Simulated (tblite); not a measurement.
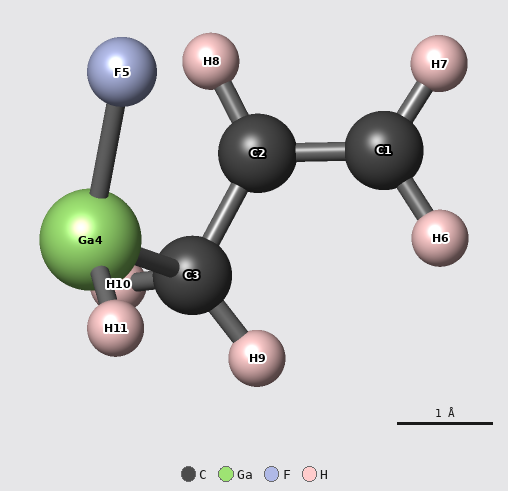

**Figure 1.** The input geometry (ball-and-stick view, seen at a tilt; atoms are numbered from 1 in the order of the input). Sticks mark near contacts.

Geometry relaxation of C3H6FGa

System: C3H6FGa.
Method: GFN2-xTB geometry optimisation, gas phase (tblite 0.8.0).

The input
```
{"job": {"kind": "relax", "xc": "GFN2-xTB", "basis": "xTB"}, "charge": 0, "multiplicity": 1}
C     -1.560300     0.517600     0.457200
C     -0.693300    -0.424600     0.098200
C      0.236300    -0.153400    -0.998000
Ga     1.946500    -0.337800    -0.000500
F      1.726200    -0.688900     1.919800
H     -1.612000     1.483300    -0.072000
H     -2.277700     0.392600     1.263700
H     -0.716100    -1.344200     0.688400
H     -0.028400     0.750200    -1.585800
H      0.258300    -1.024300    -1.710000
H      2.726000     0.832200    -0.087100
```

The first line tells a small driver script what to run in tblite; the rest is the geometry in Å.

Run as:
```bash
OMP_NUM_THREADS=1 python <driver script> task.json out
```

Output
```
step      E/eV     max force
  0    -418.61628    3.027
  1    -418.93194    1.722
  2    -419.18823    1.243
  3    -419.29057    1.409
  4    -419.35679    1.508
  5    -419.46737    1.089
  6    -419.54573    0.747
  7    -419.57265    0.444
  8    -419.59138    0.359
  9    -419.60666    0.488
 10    -419.62296    0.409
 11    -419.63419    0.305
 12    -419.64289    0.264
 13    -419.65302    0.501
 14    -419.66608    0.574
 15    -419.67895    0.386
 16    -419.68937    0.303
 17    -419.69677    0.255
 18    -419.70217    0.285
 19    -419.70667    0.201
 20    -419.70985    0.132
 21    -419.71199    0.120
 22    -419.71341    0.132
 23    -419.71439    0.091
 24    -419.71534    0.094
 25    -419.71655    0.112
 26    -419.71800    0.134
 27    -419.71923    0.104
 28    -419.71998    0.081
 29    -419.72058    0.081
 30    -419.72134    0.106
 31    -419.72231    0.128
 32    -419.72336    0.114
 33    -419.72432    0.076
 34    -419.72517    0.087
 35    -419.72606    0.088
 36    -419.72715    0.110
 37    -419.72838    0.112
 38    -419.72951    0.089
 39    -419.73038    0.088
 40    -419.73107    0.092
 41    -419.73179    0.112
 42    -419.73266    0.109
 43    -419.73355    0.086
 44    -419.73434    0.079
 45    -419.73505    0.077
 46    -419.73583    0.118
 47    -419.73670    0.120
 48    -419.73739    0.079
 49    -419.73777    0.056
 50    -419.73802    0.046
 51    -419.73827    0.069
 52    -419.73851    0.055
 53    -419.73866    0.030
 54    -419.73875    0.028
 55    -419.73885    0.044
 56    -419.73903    0.067
 57    -419.73932    0.084
 58    -419.73970    0.079
 59    -419.74009    0.062
 60    -419.74055    0.074
 61    -419.74118    0.123
 62    -419.74200    0.132
 63    -419.74284    0.112
 64    -419.74346    0.058
 65    -419.74392    0.078
 66    -419.74443    0.118
 67    -419.74502    0.112
 68    -419.74543    0.075
 69    -419.74559    0.031
 70    -419.74566    0.021
 71    -419.74571    0.028
 72    -419.74577    0.049
 73    -419.74584    0.044
 74    -419.74597    0.038
 75    -419.74605    0.040
 76    -419.74619    0.042
 77    -419.74628    0.024
 78    -419.74633    0.015
 79    -419.74636    0.014
 80    -419.74639    0.018
 81    -419.74642    0.019
 82    -419.74647    0.018
 83    -419.74655    0.020
 84    -419.74664    0.024
 85    -419.74672    0.021
 86    -419.74677    0.022
 87    -419.74685    0.020
 88    -419.74702    0.040
 89    -419.74741    0.071
 90    -419.74826    0.113
 91    -419.74946    0.136
 92    -419.75130    0.124
 93    -419.75267    0.133
 94    -419.75131    0.184
 95    -419.75285    0.226
 96    -419.75192    0.237
 97    -419.75427    0.040
 98    -419.75455    0.054
 99    -419.75466    0.043
100    -419.75480    0.024
101    -419.75487    0.016
102    -419.75489    0.012
103    -419.75490    0.014
104    -419.75492    0.014
105    -419.75496    0.016
106    -419.75499    0.013
107    -419.75503    0.010
```

Trajectory as extended XYZ (Å, eV, eV/Å), 10 of the 108 frames kept, from step=0 to step=107
```
11
Properties=species:S:1:pos:R:3:forces:R:3 step=0 energy=-418.61628
C    -1.5603    0.5176    0.4572   -0.4600   0.4940   0.0150
C    -0.6933   -0.4246    0.0982   -1.4490   0.7390   0.6480
C     0.2363   -0.1534   -0.9980   -0.2730  -1.7240  -1.5510
Ga    1.9465   -0.3378   -0.0005   -1.2320  -1.0220   2.0280
F     1.7262   -0.6889    1.9198    0.3350   0.0620  -1.6300
H    -1.6120    1.4833   -0.0720    0.0410  -0.6240   0.3570
H    -2.2777    0.3926    1.2637    0.2780   0.0030  -0.2180
H    -0.7161   -1.3442    0.6884    0.3800   0.0180  -0.4740
H    -0.0284    0.7502   -1.5858    0.4540  -0.3910   0.5470
H     0.2583   -1.0243   -1.7100   -0.3750   0.4800   0.1640
H     2.7260    0.8322   -0.0871    2.3010   1.9640   0.1150
11
Properties=species:S:1:pos:R:3:forces:R:3 step=12 energy=-419.64289
C    -1.6315    0.5262    0.4600   -0.0750   0.1190   0.0910
C    -0.8050   -0.4353    0.0832   -0.2170   0.1500  -0.0140
C     0.1898   -0.2764   -1.0122   -0.0150  -0.0340  -0.0450
Ga    1.8727   -0.0509    0.1282    0.2140   0.0560  -0.0530
F     1.8172   -0.7464    1.7328    0.0560  -0.0190  -0.0040
H    -1.6807    1.4761   -0.0457    0.0790   0.0700  -0.0980
H    -2.2942    0.4256    1.2968   -0.1510  -0.1470   0.0860
H    -0.8090   -1.3826    0.6159    0.0630   0.0090  -0.0970
H     0.0875    0.6664   -1.5593   -0.2090  -0.0580   0.0300
H     0.1443   -1.1051   -1.7219    0.2120  -0.0460   0.0780
H     3.1143    0.9050   -0.0038    0.0420  -0.1000   0.0260
11
Properties=species:S:1:pos:R:3:forces:R:3 step=24 energy=-419.71534
C    -1.6925    0.5398    0.4676    0.0120  -0.0080   0.0270
C    -0.8588   -0.4158    0.0817    0.0350   0.0240   0.0080
C     0.1730   -0.2379   -0.9779   -0.0280   0.0080   0.0460
Ga    1.9230    0.0438    0.1009   -0.0470  -0.0030  -0.0210
F     1.9044   -0.7633    1.6570    0.0130  -0.0100   0.0250
H    -1.7000    1.5138   -0.0015    0.0130  -0.0540  -0.0040
H    -2.3993    0.3948    1.2667   -0.0330  -0.0520  -0.0520
H    -0.8723   -1.3871    0.5695   -0.0210   0.0880  -0.0260
H    -0.0340    0.6280   -1.6114    0.0530  -0.0340   0.0240
H     0.2827   -1.1344   -1.5964   -0.0180   0.0520   0.0270
H     3.2791    0.8209    0.0180    0.0220  -0.0110  -0.0550
11
Properties=species:S:1:pos:R:3:forces:R:3 step=36 energy=-419.72715
C    -1.7400    0.5339    0.4556    0.0060   0.0040   0.0320
C    -0.8683   -0.3947    0.0961    0.0220  -0.0640  -0.0340
C     0.1879   -0.2101   -0.9321    0.0510   0.0260   0.0690
Ga    1.9579    0.0490    0.1160   -0.0900  -0.0580  -0.0270
F     1.9588   -0.7589    1.6732    0.0430   0.0320   0.0120
H    -1.7360    1.5188    0.0173   -0.0330   0.0210  -0.0500
H    -2.4927    0.3371    1.1966   -0.0510   0.0240   0.0490
H    -0.8964   -1.3725    0.5645   -0.0090   0.0040   0.0040
H     0.0061    0.6541   -1.5737   -0.0050  -0.0170   0.0080
H     0.2921   -1.1129   -1.5390    0.0200   0.0320  -0.0690
H     3.3361    0.7588   -0.1003    0.0470  -0.0030   0.0070
11
Properties=species:S:1:pos:R:3:forces:R:3 step=48 energy=-419.73739
C    -1.7975    0.5111    0.4296    0.0270   0.0290   0.0090
C    -0.8908   -0.3978    0.1025   -0.0450   0.0380   0.0280
C     0.1918   -0.1816   -0.8885    0.0620  -0.0090  -0.0220
Ga    1.9859    0.0051    0.1318   -0.0080   0.0040  -0.0040
F     2.0850   -0.6924    1.7367   -0.0120   0.0070   0.0090
H    -1.8055    1.4889   -0.0261   -0.0250   0.0120  -0.0150
H    -2.5677    0.3139    1.1555    0.0120  -0.0130  -0.0200
H    -0.9163   -1.3696    0.5804    0.0430  -0.0660  -0.0050
H     0.0415    0.7245   -1.4800   -0.0340  -0.0170   0.0000
H     0.2963   -1.0392   -1.5618   -0.0310   0.0360   0.0160
H     3.3827    0.6397   -0.2059    0.0100  -0.0200   0.0040
11
Properties=species:S:1:pos:R:3:forces:R:3 step=59 energy=-419.74009
C    -1.8008    0.5022    0.4313   -0.0260   0.0030  -0.0390
C    -0.8794   -0.3938    0.1099   -0.0380   0.0100   0.0170
C     0.1928   -0.1628   -0.8903    0.0010  -0.0070   0.0220
Ga    1.9907   -0.0018    0.1319    0.0060   0.0050  -0.0140
F     2.0752   -0.6551    1.7587   -0.0270   0.0140  -0.0210
H    -1.8310    1.4703   -0.0439    0.0000   0.0250   0.0050
H    -2.5787    0.3023    1.1483    0.0470  -0.0390   0.0120
H    -0.8781   -1.3684    0.5855    0.0000  -0.0110   0.0280
H     0.0247    0.7512   -1.4649    0.0250  -0.0310  -0.0090
H     0.2786   -1.0139   -1.5740    0.0180   0.0500  -0.0020
H     3.4116    0.5725   -0.2184   -0.0050  -0.0190   0.0010
11
Properties=species:S:1:pos:R:3:forces:R:3 step=71 energy=-419.74571
C    -1.8251    0.4716    0.4238    0.0000  -0.0070   0.0010
C    -0.8557   -0.3788    0.1224    0.0150  -0.0120  -0.0120
C     0.2003   -0.1155   -0.8885   -0.0230   0.0110   0.0120
Ga    2.0085   -0.0148    0.1128   -0.0040  -0.0020   0.0090
F     1.9876   -0.5367    1.7862    0.0050   0.0090   0.0070
H    -1.9164    1.4253   -0.0720   -0.0030   0.0070   0.0060
H    -2.5780    0.2377    1.1561    0.0020   0.0000   0.0110
H    -0.7991   -1.3373    0.6302    0.0020   0.0120  -0.0220
H     0.0216    0.8162   -1.4294    0.0110   0.0000  -0.0130
H     0.2757   -0.9349   -1.6095    0.0020  -0.0110   0.0010
H     3.4860    0.3698   -0.2580   -0.0090  -0.0060   0.0000
11
Properties=species:S:1:pos:R:3:forces:R:3 step=83 energy=-419.74655
C    -1.8263    0.4673    0.4279   -0.0040   0.0180   0.0070
C    -0.8539   -0.3748    0.1134   -0.0060  -0.0100  -0.0030
C     0.1995   -0.1069   -0.8968    0.0140  -0.0040   0.0010
Ga    2.0032   -0.0126    0.1200   -0.0150  -0.0070  -0.0070
F     1.9796   -0.4985    1.8050   -0.0060   0.0140  -0.0080
H    -1.9299    1.4250   -0.0579    0.0070  -0.0020   0.0020
H    -2.5693    0.2217    1.1668   -0.0020   0.0030  -0.0010
H    -0.7911   -1.3349    0.6158    0.0020  -0.0190  -0.0060
H     0.0233    0.8225   -1.4427    0.0040  -0.0020   0.0080
H     0.2821   -0.9294   -1.6144    0.0010   0.0060   0.0060
H     3.4883    0.3232   -0.2631    0.0070   0.0030  -0.0010
11
Properties=species:S:1:pos:R:3:forces:R:3 step=95 energy=-419.75285
C    -1.7472    0.4383    0.5037    0.1420  -0.0230  -0.0980
C    -0.8809   -0.4532    0.0315   -0.1870   0.0770   0.1020
C     0.1891   -0.1363   -0.9406    0.0560  -0.0170  -0.0200
Ga    1.9627    0.0199    0.1316   -0.0410  -0.0200   0.0570
F     1.8452    0.0219    1.8854    0.0020   0.0070  -0.0770
H    -1.7318    1.4744    0.1852    0.0110  -0.1800   0.0340
H    -2.5155    0.1632    1.2047   -0.0030   0.0000   0.0060
H    -0.9286   -1.4876    0.3672   -0.0070   0.1210  -0.0220
H     0.0095    0.8137   -1.4494    0.0020  -0.0080  -0.0040
H     0.3191   -0.9270   -1.6856    0.0010   0.0400   0.0230
H     3.4839    0.0753   -0.2597    0.0240   0.0030  -0.0010
11
Properties=species:S:1:pos:R:3:forces:R:3 step=107 energy=-419.75503
C    -1.7426    0.4282    0.5107    0.0030  -0.0030   0.0000
C    -0.8833   -0.4572    0.0254   -0.0050   0.0040  -0.0030
C     0.1909   -0.1320   -0.9423    0.0030  -0.0030   0.0030
Ga    1.9605    0.0102    0.1318    0.0070   0.0040  -0.0030
F     1.8273    0.1037    1.8756    0.0020   0.0000  -0.0040
H    -1.7227    1.4618    0.2030   -0.0020   0.0040   0.0010
H    -2.5106    0.1480    1.2104   -0.0010  -0.0010   0.0000
H    -0.9345   -1.4915    0.3486    0.0020  -0.0050   0.0030
H     0.0129    0.8244   -1.4396    0.0000   0.0020  -0.0020
H     0.3196   -0.9111   -1.6975   -0.0010   0.0010   0.0010
H     3.4878    0.0182   -0.2522   -0.0080  -0.0030   0.0050
```

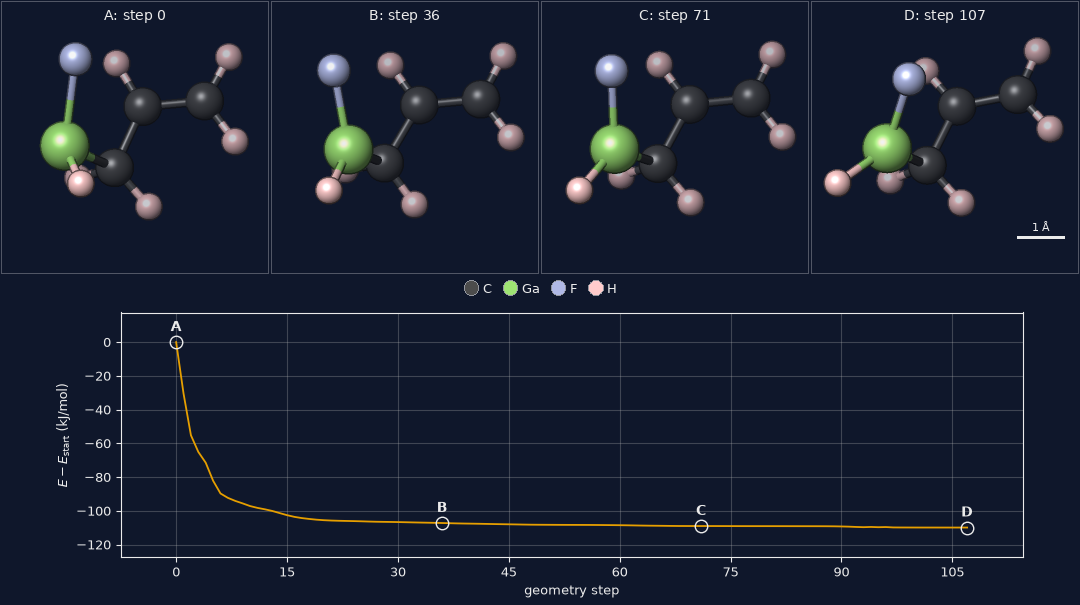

**Figure 2.** Frames of the relaxation (ball-and-stick view, seen at a tilt) above the curves, on which the letters mark them (steps are counted from 0).

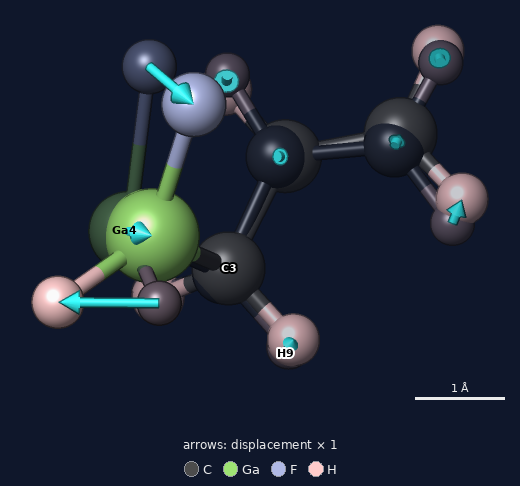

**Figure 3.** Start (faint) and end (solid) with the displacements as teal arrows, at true length (ball-and-stick view, seen at a tilt). The two geometries are laid on each other by the best rigid fit. The energy falls by 109.9 kJ/mol in 107 geometry steps. The largest force component goes from 2.3 to 0.008 eV/Å. The atom that moves furthest after the best rigid fit is H11 (1.14 Å). Largest moves by element: H 1.14 Å, F 0.80 Å, Ga 0.36 Å, C 0.21 Å. Among the contacts that change: Ga4–F5 1.965 → 1.751 Å, Ga4–H11 1.409 → 1.575 Å, C3–Ga4 1.988 → 2.075 Å, C3–H10 1.125 → 1.093 Å. Among the angles that change: C3–Ga4–H11 111.6° → 134.5°, Ga4–C3–H9 123.1° → 108.3°, C3–C2–H8 125.0° → 116.0°. (Atoms are counted from 1 in the order of the input.)

Results in brief

```csv
quantity,value
outcome,converged
total energy,−419.7550 eV
hardware,"1 CPU thread, shared host"
peak memory,0.18 GiB
```

Time and hardware: the GFN2-xTB geometry optimisation behind this (11 atoms in its input) took 0.46 s (wall time) on one thread of Arm Neoverse V1. The machine was shared with other jobs.
